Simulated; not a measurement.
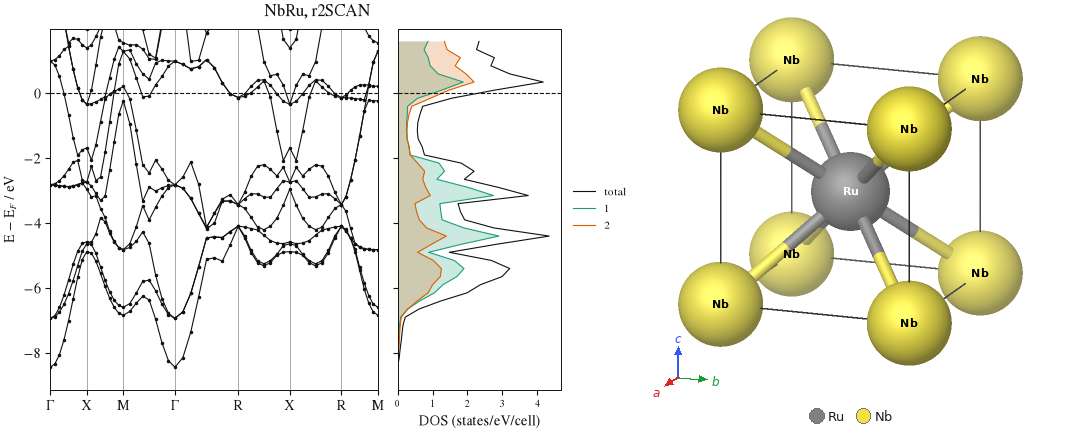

Band structure and density of states, beside the structure. Energies are counted from the Fermi level. The path runs straight from each named point to the next. The partial curves are projected on Löwdin-orthogonalised atomic shells.

The material is NbRu, space group Pm-3m, 2 atoms in the cell, a structure borrowed from another compound; a = 3.07 Å, b = 3.07 Å, c = 3.07 Å, α = 90.00°, β = 90.00°, γ = 90.00°.

Level of theory: DFT with r2SCAN, PAW plane waves, no spin polarisation, 11×11×11 k mesh, 500 eV cutoff, Fermi-Dirac smearing of 0.1 eV.

Question: Assign each number in the legend. The candidates: Nb, Ru.

Answer: 1 is Ru; 2 is Nb.

Question: Is there a gap at the Fermi level?

Answer: A metal: 4 bands cross the Fermi level along this path.

The structure was built from a prototype or by substitution, so it need not be a known phase. The cell is at 27 GPa in this functional.

Timing: the run behind this (2 atoms in its input) took 32 s (wall time) on one thread (processor not recorded). The program was a development build.
